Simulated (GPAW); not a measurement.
# Electron transmission: one W atom in a Nb chain

The transmission of one W atom in a Nb chain, at zero bias (PBE in GPAW, DZP basis). The grey steps count the channels that the perfect lead has open at each energy, the most that could pass. The atoms stand where they were built, without relaxation. Spin–orbit coupling is left out. Both spins are treated alike.

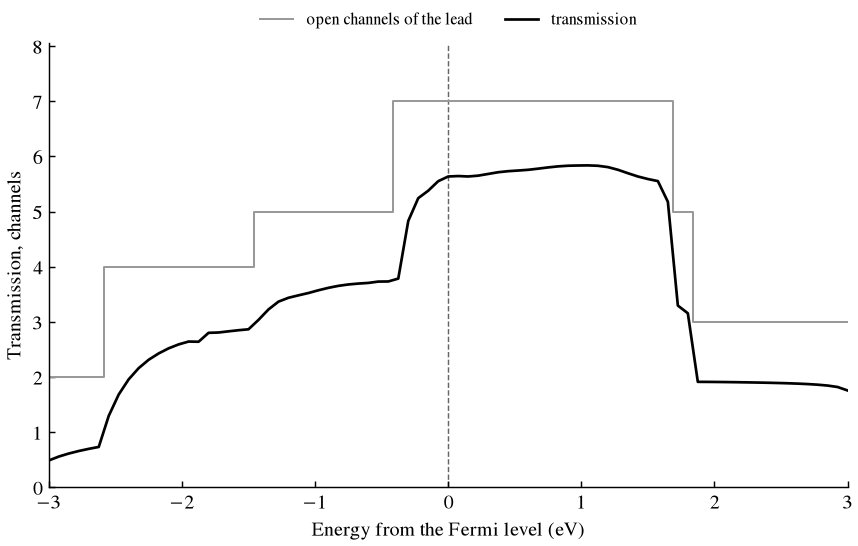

At the Fermi level the lead offers seven channels for each spin, of which 5.64 get through. That makes a conductance of 5.64 G₀ (G₀ = 2e²/h). The leads are straight, evenly spaced chains, which a free chain of such atoms needn't be.

Unless a measurement is named, the values are calculated.

Cost of the run (GPAW, transmission, PBE, LCAO, Nb14W, 15 atoms, k-mesh 1×1×2, basis dzp, transverse mesh 1×1): 6.4 min of wall time on 1 thread of Arm Neoverse N1, shared host.
